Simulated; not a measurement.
```
Cs Li Cr Te S
1.0
     3.37072    0.00000    0.00000
    -1.68536    2.91913    0.00000
     0.00000    0.00000   15.86779
Cs Li Cr Te S
1 1 2 2 3
Cartesian
  0.0000 0.0000 6.3503
  1.6854 0.9730 0.1179
  0.0000 0.0000 13.4105
  0.0000 1.9461 2.7423
  0.0000 1.9461 9.1598
  1.6854 0.9730 11.6765
  0.0000 0.0000 1.4395
  0.0000 1.9461 14.5915
  1.6854 0.9730 3.9830
```

Space group P3m1; a generated structure, not necessarily the stable one; computed pressure about 20 GPa in this cell; spin-polarised.

The calculation used an electronic-structure code, Kohn-Sham DFT of a periodic cell, PBE, built-in PAW.

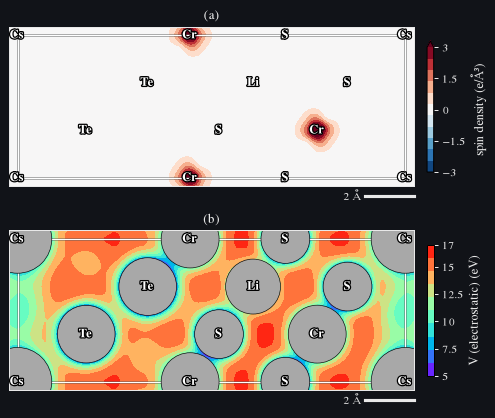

CsLiCr₂Te₂S₃. (a) magnetisation density (up minus down); (b) electrostatic potential (local pseudopotential plus Hartree) felt by an electron on the (110) plane of the conventional cell. Grey discs cover the atomic cores in the potential map.

The density is the valence pseudo-density of a PAW calculation; it isn't the true density close to the nuclei.

Q: What do the fields say about this system?

A: The plane passes through Cs, Li, Cr, Te and S nuclei. The spin density sits on Cr: +2.5 μB and +2.1 μB in one cell of 9 atoms, with smaller moments on Te (±0.06 μB): parallel moments (a ferromagnetic arrangement) in this solution. The cell of the calculation (9 atoms) carries 5.3 μB of net spin moment. Outside the cores the potential energy rises away from the atoms and is highest about 2.0 Å from the nearest atoms; its zero is arbitrary.

Timing: the PBE cell relaxation behind this (9 atoms in its input) took 70 s on 8 threads of AMD EPYC 7R43 (Zen 3), with a peak memory of 1 GiB. Command: `dft run input.yaml --threads 8 --pin off --max-ram 20480MiB --backend cpu --events-out ev --progress --plain --runs-dir out`. The host was shared with other jobs. The program was a development build.
